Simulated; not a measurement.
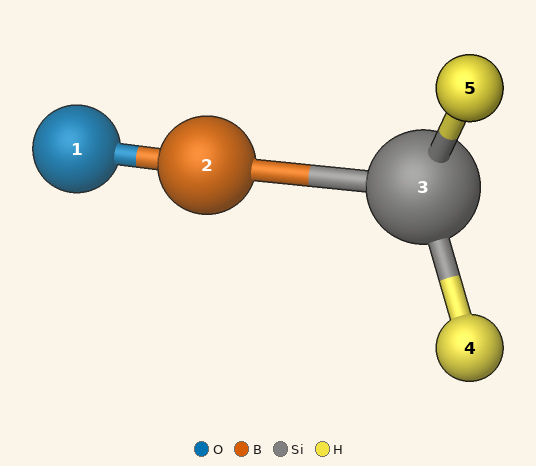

Numbered structure. Charge 0, doublet. Computed geometry: PBE0-D4/def2-TZVP optimisation. No frequency run is at hand to confirm it as a minimum.

Which atoms are bonded, and how long are the bonds?

```
  bond  length (Å)
 O1–B2       1.203
B2–Si3       1.965
Si3–H4       1.481
Si3–H5       1.481
```

Cost: the PBE0-D4/def2-TZVP run behind this (5 atoms in its input) took 15 s on 2 threads of Arm Neoverse V1. The host was shared, and the program was a development build.
